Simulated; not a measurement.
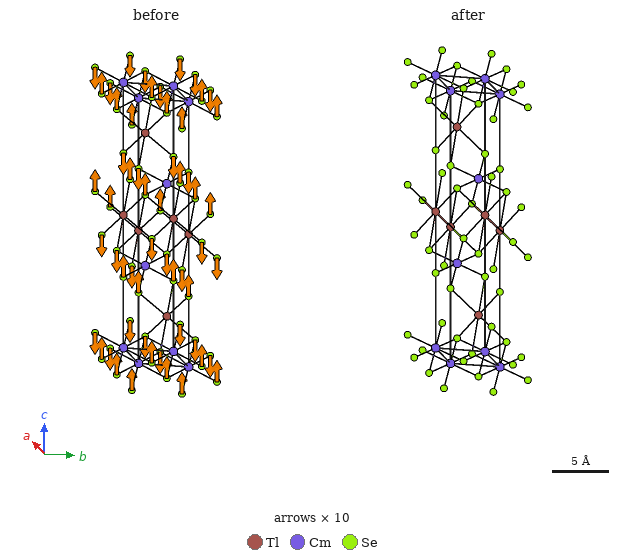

The structure of crystalline CmTlSe$_{2}$ (built on the NaFeO2 type) (coarse preliminary run) before (left) and after (right) a relaxation, at one scale. The orange arrows give the displacements (the part carried along by the change of the cell is left out), magnified 10 times.

A ball-and-stick model of the conventional cell (3 times the calculation's cell), seen from a free direction. Lengths and directions refer to the drawn axes.

Level of theory: DFT PBEsol, scalar-relativistic, plane waves, PAW.

The input:
```yaml
crystal:
  lattice:
    - [2.3265888551, 1.3432567017, 8.4464053653]
    - [-2.3265888551, 1.3432567017, 8.4464053653]
    - [0.0, -2.6865134036, 8.4464053653]
  atoms:
    - { symbol: Tl, position: [0.5, 0.5, 0.5] }
    - { symbol: Cm, position: [0.0, 0.0, 0.0], spin: 7.46 }
    - { symbol: Se, position: [0.2667, 0.2667, 0.2667] }
    - { symbol: Se, position: [0.7333, 0.7333, 0.7333] }
basis:
  ecutwfc: 420
  ecutrho_ratio: 4
kpoints:
  mp_grid: { grid: [6, 6, 6] }
hamiltonian:
  xc: pbesol
scf:
  occupations: { method: gaussian, width: 0.05 }
  lower_state_search: "off"
output:
  forces: true
  stress: true
  eigenvalues: true
  populations: true
magnetization:
  spin_polarized: true
relax:
  f_tol: 0.04
  max_steps: 40
  cell: { stress_tol: 0.4, fix: [volume] }
checkpoint:
  read: start.run
  write: ck
  compress: false
  write_wavefunctions: false
  write_every: 100000
```

Run as
```bash
dft run input.yaml --threads 4 --pin off --max-ram 4096MiB --backend cpu --events-out ev --progress --plain --runs-dir out
```

> Summarise the run.

The largest moves relative to the cell, 0.21 Å, are those of Se3 and Se4. Se4 goes along −c. Cm and Tl stay in place. The drawn cell changes at constant volume: a = b 4.653 → 4.590 Å (−1.4 %), c 25.339 → 26.044 Å (+2.8 %). Among the contacts that change: Tl1–Se3 3.694 → 3.870 Å, Cm2–Se3 3.173 → 3.055 Å. Among the angles between lasting bonds that change: Cm2–Se4–Cm2 94.3° → 97.4°, Se3–Cm2–Se3 94.3° → 97.4°, Se3–Cm2–Se4 85.7° → 82.6°. The space group stays R-3m (No. 166). After 3 accepted moves (4 points after the start) the energy has fallen by 40.1 meV per atom. Largest force component: 0.7 eV/Å at the start, 0.0046 eV/Å at the end. The pressure goes from −7.82 to −6.29 GPa. At 1 point the geometry stayed and the basis and grid were re-selected for the new cell (energy shift of less than 0.05 meV per atom at most each time). The run may lie on a higher electronic state than the lowest, so the end point isn't shown to be the ground-state structure. The run took 17 s on 4 threads of Intel(R) Xeon(R) Gold 6455B (Sapphire Rapids), on a shared host, peak memory 0.8 GiB.
